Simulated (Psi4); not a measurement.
CH₄BCl, SMILES CBCl, geometry in Å:

```xyz
7

C     -0.6282     0.3345    -0.1317
B      0.7726    -0.3049     0.0740
Cl     0.9813    -1.8656     0.8845
H     -1.4830    -0.2570     0.2372
H     -0.7758     0.5552    -1.2091
H     -0.6417     1.3306     0.3583
H      1.7927     0.2219    -0.3023
```

Unscaled harmonic wavenumbers and double-harmonic intensities, PBE/pcseg-1 with Psi4, at a geometry relaxed at this level, isolated molecule. Lorentzian lines of 12 cm⁻¹ full width. Close modes add up in the curve.

Question: Predict the infrared spectrum.

Answer: The most intense lines lie at 1126.1 cm⁻¹ (173.1 km/mol), 1281.6 cm⁻¹ (127.8 km/mol) and 2601.7 cm⁻¹ (119.2 km/mol). It has no imaginary mode, so it is a minimum.

```tsv
cm⁻¹	km/mol
68.2	1.5
318.0	1.2
609.1	0.0
664.9	22.0
867.0	51.5
890.4	32.5
1010.8	15.9
1126.1	173.1
1281.6	127.8
1390.6	9.5
1394.7	8.4
2601.7	119.2
2958.1	0.2
3023.5	0.4
3085.6	6.8
```

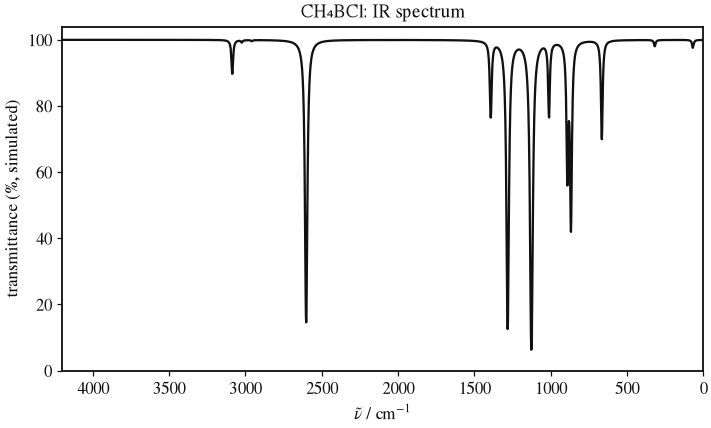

Known limits of this run: double-zeta basis.

The Psi4 run behind this (7 atoms in its input) needed 2.7 min (wall time) on one thread of Intel Xeon 6975P-C (Granite Rapids). Command: `psi4 -n 1 job.inp job.out`. The host was shared with other jobs.
